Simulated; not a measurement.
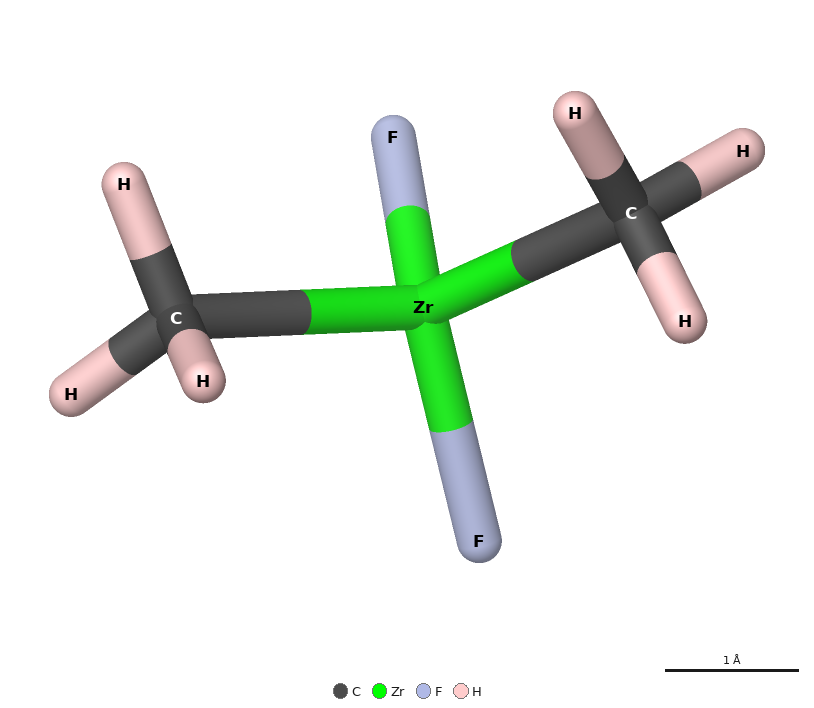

Starting geometry of the run.

The calculation was set up as follows.

```yaml
crystal:
  periodic: [false, false, false]
  atoms:
    - {symbol: C, position_ang: [-1.647874, 0.696252, 0.265438]}
    - {symbol: Zr, position_ang: [0.261979, 0.374803, -0.798086]}
    - {symbol: C, position_ang: [1.414119, -1.035864, 0.452407]}
    - {symbol: F, position_ang: [-0.104086, -0.436941, -2.479518]}
    - {symbol: F, position_ang: [1.203719, 2.025524, -0.888831]}
    - {symbol: H, position_ang: [-1.512373, 1.331256, 1.148542]}
    - {symbol: H, position_ang: [-2.407100, 1.165871, -0.369836]}
    - {symbol: H, position_ang: [-2.050981, -0.266288, 0.605150]}
    - {symbol: H, position_ang: [1.235351, -0.815300, 1.512942]}
    - {symbol: H, position_ang: [2.493701, -0.964935, 0.278847]}
    - {symbol: H, position_ang: [1.113524, -2.074377, 0.272944]}
basis:
  gaussian: {orbitals: def2-SVP}
hamiltonian: {xc: {name: revPBE}}
md: {timestep: 1 fs, n_steps: 20, ensemble: nvt_nose_hoover, temperature: 300, initial_velocities: maxwell_boltzmann, seed: 607}
```

It was started with:

```sh
dft run in.yaml --threads 4 --pin off --events-out ev --progress --plain --max-ram 10444MiB
```

Result (its end):

```
mean field -8883.36313816 eV, -326.4575739674 hartree, gradient 1.8e-5 eV, S^2 0.000000; 1 other end points of the search recorded, 0 dependent functions left out
the calculation of the forces begins
reference -8883.36324615 eV, -326.4575779361 hartree; 24, 24 occupied and 93, 93 virtual orbitals, 1238 factors
md step    20: t =    20.00 fs  T =   200.9 K  F+E_penalty+E_count = -8883.36313816 eV  E_kin = 0.233744 eV  conserved = -8883.13242273 eV  (30 SCF iters)
Total energy: -8883.36324615 eV, -326.4575779361 hartree
Atom 0 at    -1.664707     0.654598     0.255204 Å, force    -0.418592     1.169506     0.104819 eV/Å
Atom 1 at     0.256249     0.384265    -0.786973 Å, force    -0.290120     0.334997    -0.221213 eV/Å
Atom 2 at     1.372928    -1.016703     0.436314 Å, force    -0.150261    -1.630716     1.254131 eV/Å
Atom 3 at    -0.090052    -0.441158    -2.474697 Å, force    -0.099629    -0.161911    -0.294142 eV/Å
Atom 4 at     1.252085     2.016214    -0.928762 Å, force     0.139326     0.220671     0.062782 eV/Å
Atom 5 at    -1.619060     1.035208     1.303199 Å, force     0.201633     0.179323    -0.099010 eV/Å
Atom 6 at    -2.453110     1.279532    -0.274539 Å, force     0.429026    -0.593147     0.263600 eV/Å
Atom 7 at    -2.001543    -0.376936     0.382567 Å, force    -0.529108    -0.752254    -0.175375 eV/Å
Atom 8 at     1.436498    -0.801167     1.542999 Å, force     0.024737     0.258282    -0.464878 eV/Å
Atom 9 at     2.388369    -0.954124     0.031664 Å, force     0.815268     0.125307    -0.136586 eV/Å
Atom 10 at     1.154841    -2.139650     0.432463 Å, force    -0.122281     0.849942    -0.294129 eV/Å
Dipole moment:    -0.057216    -0.134417     0.271871 e Å
```

Self-consistency was reached.

Run time: the run behind this (11 atoms in its input) took 25 s on 4 threads of Arm Neoverse V2. The host was shared, and the program was a development build.
